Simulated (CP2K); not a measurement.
# NEXAFS of trichloroethylene from linear-response TDDFT, part 2 of 3

Wanted: line positions and strengths at the Cl L₂,₃ and C K edges of trichloroethylene.

CP2K 2026.2; core excitations of trichloroethylene by linear-response TDDFT with core-valence separation.

So far. Step 2 (Relaxing the start structure): The optimisation converged. Bond lengths (Å): Cl1–C2 1.717, C2–C3 1.345, C3–Cl4 1.718, C3–Cl5 1.731, C–H 1.087.

## 4. GW2X correction, Cl L₂,₃ edge

Level of this step: core excitations by linear-response TDDFT with core-valence separation, all-electron GAPW, PBEh(45%), GW2X correction of the core level, spin-orbit coupling (CP2K).

Changed: GW2X switched on. The orbitals of the earlier run with this functional and basis are copied in, so most of the SCF is skipped.

The input, run.inp:

```
&GLOBAL
  PROJECT mol
  RUN_TYPE ENERGY
  PRINT_LEVEL LOW
  PREFERRED_DIAG_LIBRARY SCALAPACK
&END GLOBAL
&FORCE_EVAL
  &DFT
    BASIS_SET_FILE_NAME EMSL_BASIS_SETS
    POTENTIAL_FILE_NAME POTENTIAL
    AUTO_BASIS RI_XAS MEDIUM
    CHARGE 0
    &MGRID
      CUTOFF 300
      REL_CUTOFF 50
      NGRIDS 5
    &END MGRID
    &QS
      METHOD GAPW
    &END QS
    &POISSON
      PERIODIC NONE
      PSOLVER WAVELET
    &END POISSON
    &SCF
      SCF_GUESS RESTART
      EPS_SCF 1.0E-07
      MAX_SCF 60
    &END SCF
    &RELATIVISTIC
      METHOD ZORA
      ZORA_TYPE MP
      TRANSFORMATION ATOM
    &END RELATIVISTIC
    &XC
      &XC_FUNCTIONAL
        &HYB_GGA_XC_PBEH
          _BETA 0.45
        &END HYB_GGA_XC_PBEH
      &END XC_FUNCTIONAL
      &HF
        FRACTION 0.45
        &MEMORY
          MAX_MEMORY 3600
        &END MEMORY
      &END HF
    &END XC
    &XAS_TDP
      &DONOR_STATES
        DEFINE_EXCITED BY_INDEX
        ATOM_LIST 1 4
        STATE_TYPES 2p 2p
        N_SEARCH 17
        LOCALIZE
      &END DONOR_STATES
      TAMM_DANCOFF T
      N_EXCITED 16
      EXCITATIONS RCS_SINGLET
      EXCITATIONS RCS_TRIPLET
      SOC
      GRID Cl 150 200
      &KERNEL
        RI_REGION 3
        &XC_FUNCTIONAL
          &HYB_GGA_XC_PBEH
            _BETA 0.45
          &END HYB_GGA_XC_PBEH
        &END XC_FUNCTIONAL
        &EXACT_EXCHANGE
          FRACTION 0.45
        &END EXACT_EXCHANGE
      &END KERNEL
      &GW2X
      &END GW2X
    &END XAS_TDP
    &LOCALIZE
    &END LOCALIZE
  &END DFT
  &SUBSYS
    &CELL
      ABC 12 12 12
      PERIODIC NONE
    &END CELL
    &TOPOLOGY
      &CENTER_COORDINATES
      &END CENTER_COORDINATES
    &END TOPOLOGY
    &COORD
      Cl    1.926640    0.979242   -0.011135
      C     0.694946   -0.217222   -0.023546
      C    -0.620083    0.060769    0.016527
      Cl   -1.269826    1.649506    0.089413
      Cl   -1.776499   -1.226511   -0.001818
      H     1.044822   -1.245783   -0.069441
    &END COORD
    &KIND Cl
      BASIS_SET aug-pc-1
      POTENTIAL ALL
    &END KIND
    &KIND C
      BASIS_SET aug-pc-1
      POTENTIAL ALL
    &END KIND
    &KIND H
      BASIS_SET aug-pc-1
      POTENTIAL ALL
    &END KIND
  &END SUBSYS
&END FORCE_EVAL
```

Command:

```sh
$ OMP_NUM_THREADS=2 cp2k.psmp -i run.inp -o run.out
```

Numbers of over 12 decimals in the logs are rounded to 6 here.

Log:

```text
 [... SCF ...]
 Total energy:                                             -1463.019647
 [...]
  # Start of calculations for donor state of type 2p for atom   1 of kind Cl
    The following localized MO(s) have been associated with the donor state(s)
    based on the overlap with the components of a minimal STO basis:
                                             Spin   MO index     overlap(sum)
                                                1         11          1.45102
                                                1         16          1.41617
                                                1         17          1.05607
    The next best overlap for spin 1 is 0.00930 for MO with index    8
    Mulliken population analysis retricted to the associated MO(s) yields:
                                                  Spin  MO index     charge
                                                     1        11      1.000
[...]
- GW2X correction for donor MO with spin  1 and MO index   11:
                             iteration                convergence (eV)
                                     1                        9.876066
                                     2                        1.092606
                                     3                        0.006183
      Final GW2X shift for this donor MO (eV):   3.602053
    - GW2X correction for donor MO with spin  1 and MO index   16:
                             iteration                convergence (eV)
                                     1                        9.927680
[...]
Final GW2X shift for this donor MO (eV):   3.684708
    - GW2X correction for donor MO with spin  1 and MO index   17:
                             iteration                convergence (eV)
[...]
Final GW2X shift for this donor MO (eV):   3.691453
    Calculations done:
    First singlet XAS excitation energy (eV):                203.688151
    First triplet XAS excitation energy (eV):                203.375737
    First SOC XAS excitation energy (eV):                    202.872605
    Ionization potentials for XPS (GW2X + SOC):              209.164617
                                                             207.731767
                                                             207.586492
  # Start of calculations for donor state of type 2p for atom   4 of kind Cl
    The following localized MO(s) have been associated with the donor state(s)
    based on the overlap with the components of a minimal STO basis:
                                             Spin   MO index     overlap(sum)
[...]
The next best overlap for spin 1 is 0.00875 for MO with index    7
    Mulliken population analysis retricted to the associated MO(s) yields:
                                                  Spin  MO index     charge
[...]
1        14      1.000
                                                     1        15      1.001
    - GW2X correction for donor MO with spin  1 and MO index   10:
                             iteration                convergence (eV)
[...]
Final GW2X shift for this donor MO (eV):   3.550976
    - GW2X correction for donor MO with spin  1 and MO index   14:
                             iteration                convergence (eV)
[...]
Final GW2X shift for this donor MO (eV):   3.641737
    - GW2X correction for donor MO with spin  1 and MO index   15:
                             iteration                convergence (eV)
[...]
2                        1.102082
                                     3                        0.006264
      Final GW2X shift for this donor MO (eV):   3.644387
    Calculations done:
    First singlet XAS excitation energy (eV):                203.479364
    First triplet XAS excitation energy (eV):                203.160312
    First SOC XAS excitation energy (eV):                    202.659821
    Ionization potentials for XPS (GW2X + SOC):              209.300435
                                                             207.877178
                                                             207.722983
  !===========================================================================!
  !     End of TDDFPT driven X-rays absorption spectroscopy calculations      !
  !===========================================================================!
 ENERGY| Total FORCE_EVAL ( QS ) energy [hartree]          -1460.819583
```

The job ended after 29 s (2 threads of Arm Neoverse V1, shared host; peak memory 1.4 GiB; 48 s of CPU time).

The closing ENERGY line (-1460.820 Ha) differs from the SCF total energy (-1463.020 Ha); it is printed after the GW2X step and isn't used here.

The lowest line over the strength cut lies at 202.85 eV, against 199.22 eV (PBEh(45%), aug-pc-1).

Core ionisation energies at this level: Cl1 207.59/207.73/209.16 and Cl4 207.72/207.88/209.30 eV; the 2p½ level lies 1.51 eV above the 2p3/2 pair.

## 5. C K edge, PBEh(45%), aug-pc-1

One atom of each bonding pattern is excited: C2 (bonded to C, Cl and H) and C3 (bonded to C and 2 Cl).

Edit run.inp of step 4 so:

```diff
@@ -25,3 +25,3 @@
     &SCF
-      SCF_GUESS RESTART
+      SCF_GUESS ATOMIC
       EPS_SCF 1.0E-07
@@ -29,7 +29,2 @@
     &END SCF
-    &RELATIVISTIC
-      METHOD ZORA
-      ZORA_TYPE MP
-      TRANSFORMATION ATOM
-    &END RELATIVISTIC
     &XC
@@ -50,4 +45,4 @@
         DEFINE_EXCITED BY_INDEX
-        ATOM_LIST 1 4
-        STATE_TYPES 2p 2p
+        ATOM_LIST 2 3
+        STATE_TYPES 1s 1s
         N_SEARCH 17
@@ -56,7 +51,4 @@
       TAMM_DANCOFF T
-      N_EXCITED 16
-      EXCITATIONS RCS_SINGLET
-      EXCITATIONS RCS_TRIPLET
-      SOC
-      GRID Cl 150 200
+      N_EXCITED 30
+      GRID C 150 200
       &KERNEL
@@ -72,4 +64,2 @@
       &END KERNEL
-      &GW2X
-      &END GW2X
     &END XAS_TDP
```

Log:

```text
 [... SCF ...]
 Total energy:                                             -1456.908885
 [...]
  # Start of calculations for donor state of type 1s for atom   2 of kind C
    The following localized MO(s) have been associated with the donor state(s)
    based on the overlap with the components of a minimal STO basis:
                                             Spin   MO index     overlap(sum)
                                                1          5          0.99341
[...]
Mulliken population analysis retricted to the associated MO(s) yields:
                                                  Spin  MO index     charge
                                                     1         4      0.992
    Calculations done:
    First singlet XAS excitation energy (eV):                283.339229
  !===========================================================================!
  !     End of TDDFPT driven X-rays absorption spectroscopy calculations      !
  !===========================================================================!
 ENERGY| Total FORCE_EVAL ( QS ) energy [hartree]          -1456.908885
```

Elapsed: 57 s, on 2 threads; peak memory 1.4 GiB.

136 basis functions. The leading line of an atom is its first one with 35 % of the strongest within 2.5 eV of its lowest line over the strength cut. The first lines with a strength over 0.0015, states within 0.01 eV together:

```
                      atom  energy (eV)  states  strength, one atom
C2 (bonded to C, Cl and H)       282.08       1              0.0548
                                 283.78       1              0.0457
                                 285.74       1              0.0157
                                 287.65       1              0.0046
                                 287.66       1              0.0055
                                 288.96       1              0.0026
                                 289.31       1              0.0109
 C3 (bonded to C and 2 Cl)       283.34       1              0.0586
                                 284.87       1              0.0569
                                 285.06       1              0.0379
                                 288.45       1              0.0063
                                 288.93       1              0.0030
                                 290.45       2              0.0046
                                 290.93       1              0.0032
```

On this uncorrected scale the thresholds (GW2X ionisation energy less its shift, from the run below) lie at C2 288.2 and C3 289.5 eV; lines above them are discretised continuum.

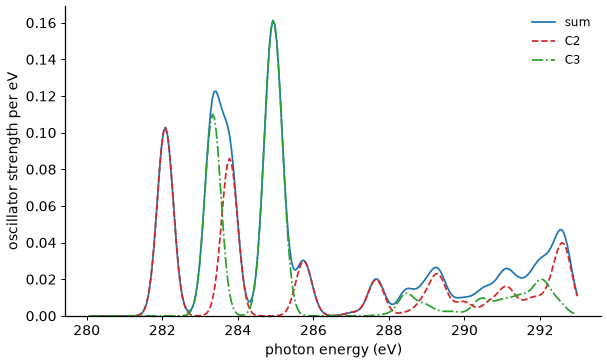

The C K spectrum of all atoms, Gaussian full width 0.5 eV.

## 6. GW2X correction, C K edge

Changed: GW2X switched on. The orbitals of the earlier run with this functional and basis are copied in, so most of the SCF is skipped.

Edit run.inp of step 5 so:

```diff
@@ -25,3 +25,3 @@
     &SCF
-      SCF_GUESS ATOMIC
+      SCF_GUESS RESTART
       EPS_SCF 1.0E-07
@@ -64,2 +64,4 @@
       &END KERNEL
+      &GW2X
+      &END GW2X
     &END XAS_TDP
```

Log:

```text
 [... SCF ...]
 Total energy:                                             -1456.908885
 [...]
  # Start of calculations for donor state of type 1s for atom   2 of kind C
    The following localized MO(s) have been associated with the donor state(s)
    based on the overlap with the components of a minimal STO basis:
                                             Spin   MO index     overlap(sum)
                                                1          5          0.99341
[...]
4                        0.000013
      Final GW2X shift for this donor MO (eV):   4.481359
    Calculations done:
    First singlet XAS excitation energy (eV):                287.820588
    Ionization potentials for XPS (GW2X):                    294.024194
  !===========================================================================!
  !     End of TDDFPT driven X-rays absorption spectroscopy calculations      !
  !===========================================================================!
 ENERGY| Total FORCE_EVAL ( QS ) energy [hartree]          -1454.706981
```

Wall time 26 s (2 threads); peak memory 1.4 GiB; 42 s of CPU time.

The closing ENERGY line (-1454.707 Ha) differs from the SCF total energy (-1456.909 Ha); it is printed after the GW2X step and isn't used here.

Against PBEh(45%) in aug-pc-1, the leading lines move by +4.93 eV (C2, to 287.01) and +4.48 eV (C3, to 287.82).

```
atom  GW2X shift (eV)  core ionisation energy (eV)  leading line (eV)  term value (eV)
  C2             4.93                       293.12             287.01             6.11
  C3             4.48                       294.02             287.82             6.20
```

## 7. Another functional, Cl L₂,₃ edge

Changed: functional from PBEh(45%) to PBEh(60%).

The input, run.inp:

```
&GLOBAL
  PROJECT mol
  RUN_TYPE ENERGY
  PRINT_LEVEL LOW
  PREFERRED_DIAG_LIBRARY SCALAPACK
&END GLOBAL
&FORCE_EVAL
  &DFT
    BASIS_SET_FILE_NAME EMSL_BASIS_SETS
    POTENTIAL_FILE_NAME POTENTIAL
    AUTO_BASIS RI_XAS MEDIUM
    CHARGE 0
    &MGRID
      CUTOFF 300
      REL_CUTOFF 50
      NGRIDS 5
    &END MGRID
    &QS
      METHOD GAPW
    &END QS
    &POISSON
      PERIODIC NONE
      PSOLVER WAVELET
    &END POISSON
    &SCF
      SCF_GUESS ATOMIC
      EPS_SCF 1.0E-07
      MAX_SCF 60
    &END SCF
    &RELATIVISTIC
      METHOD ZORA
      ZORA_TYPE MP
      TRANSFORMATION ATOM
    &END RELATIVISTIC
    &XC
      &XC_FUNCTIONAL
        &HYB_GGA_XC_PBEH
          _BETA 0.60
        &END HYB_GGA_XC_PBEH
      &END XC_FUNCTIONAL
      &HF
        FRACTION 0.6
        &MEMORY
          MAX_MEMORY 3600
        &END MEMORY
      &END HF
    &END XC
    &XAS_TDP
      &DONOR_STATES
        DEFINE_EXCITED BY_INDEX
        ATOM_LIST 1 4
        STATE_TYPES 2p 2p
        N_SEARCH 17
        LOCALIZE
      &END DONOR_STATES
      TAMM_DANCOFF T
      N_EXCITED 16
      EXCITATIONS RCS_SINGLET
      EXCITATIONS RCS_TRIPLET
      SOC
      GRID Cl 150 200
      &KERNEL
        RI_REGION 3
        &XC_FUNCTIONAL
          &HYB_GGA_XC_PBEH
            _BETA 0.60
          &END HYB_GGA_XC_PBEH
        &END XC_FUNCTIONAL
        &EXACT_EXCHANGE
          FRACTION 0.6
        &END EXACT_EXCHANGE
      &END KERNEL
    &END XAS_TDP
    &LOCALIZE
    &END LOCALIZE
  &END DFT
  &SUBSYS
    &CELL
      ABC 12 12 12
      PERIODIC NONE
    &END CELL
    &TOPOLOGY
      &CENTER_COORDINATES
      &END CENTER_COORDINATES
    &END TOPOLOGY
    &COORD
      Cl    1.926640    0.979242   -0.011135
      C     0.694946   -0.217222   -0.023546
      C    -0.620083    0.060769    0.016527
      Cl   -1.269826    1.649506    0.089413
      Cl   -1.776499   -1.226511   -0.001818
      H     1.044822   -1.245783   -0.069441
    &END COORD
    &KIND Cl
      BASIS_SET aug-pc-1
      POTENTIAL ALL
    &END KIND
    &KIND C
      BASIS_SET aug-pc-1
      POTENTIAL ALL
    &END KIND
    &KIND H
      BASIS_SET aug-pc-1
      POTENTIAL ALL
    &END KIND
  &END SUBSYS
&END FORCE_EVAL
```

Log:

```text
 [... SCF ...]
 Total energy:                                             -1463.084011
 [...]
  # Start of calculations for donor state of type 2p for atom   1 of kind Cl
    The following localized MO(s) have been associated with the donor state(s)
    based on the overlap with the components of a minimal STO basis:
                                             Spin   MO index     overlap(sum)
                                                1         11          1.45180
[...]
1        15      1.001
    Calculations done:
    First singlet XAS excitation energy (eV):                202.870370
    First triplet XAS excitation energy (eV):                202.539843
    First SOC XAS excitation energy (eV):                    202.036254
  !===========================================================================!
  !     End of TDDFPT driven X-rays absorption spectroscopy calculations      !
  !===========================================================================!
 ENERGY| Total FORCE_EVAL ( QS ) energy [hartree]          -1463.084011
```

It took 61 s on 2 threads; peak memory 1.4 GiB; 1.7 min of CPU time.

The lowest line over the strength cut lies at 202.24 eV, against 199.22 eV (PBEh(45%), aug-pc-1).

## 8. Another functional, C K edge

Changed: functional from PBEh(45%) to PBE.

Edit run.inp of step 5 so:

```diff
@@ -31,12 +31,5 @@
       &XC_FUNCTIONAL
-        &HYB_GGA_XC_PBEH
-          _BETA 0.45
-        &END HYB_GGA_XC_PBEH
+        &PBE
+        &END PBE
       &END XC_FUNCTIONAL
-      &HF
-        FRACTION 0.45
-        &MEMORY
-          MAX_MEMORY 3600
-        &END MEMORY
-      &END HF
     &END XC
@@ -56,9 +49,5 @@
         &XC_FUNCTIONAL
-          &HYB_GGA_XC_PBEH
-            _BETA 0.45
-          &END HYB_GGA_XC_PBEH
+          &PBE
+          &END PBE
         &END XC_FUNCTIONAL
-        &EXACT_EXCHANGE
-          FRACTION 0.45
-        &END EXACT_EXCHANGE
       &END KERNEL
```

Log:

```text
 [... SCF ...]
 Total energy:                                             -1456.729753
 [...]
  # Start of calculations for donor state of type 1s for atom   2 of kind C
    The following localized MO(s) have been associated with the donor state(s)
    based on the overlap with the components of a minimal STO basis:
                                             Spin   MO index     overlap(sum)
                                                1          5          0.99099
[...]
Mulliken population analysis retricted to the associated MO(s) yields:
                                                  Spin  MO index     charge
                                                     1         4      0.988
    Calculations done:
    First singlet XAS excitation energy (eV):                270.959070
  !===========================================================================!
  !     End of TDDFPT driven X-rays absorption spectroscopy calculations      !
  !===========================================================================!
 ENERGY| Total FORCE_EVAL ( QS ) energy [hartree]          -1456.729753
```

The job ended after 42 s (2 threads; peak memory 1 GiB).

Against PBEh(45%) in aug-pc-1, the leading lines move by -12.44 eV (C2, to 269.64) and -12.38 eV (C3, to 270.96); the strength of C2's goes from 0.0548 to 0.0305. The next line of C2 over the strength cut lies 0.31 eV higher, against 1.70.

[end of part 2 of 3]

[Banner, clock and machine lines of the logs are left out without a mark of their own.]

[Logs are printed without paths, hosts, clocks, repeated set-up lines and the standing remarks that a program may print on its own settings, such as how far it seeks lower states.]

[Hosts, paths, dates, database ids (printed as entryN), source tags and the programs' standing remarks are cut or masked in the printed files.]
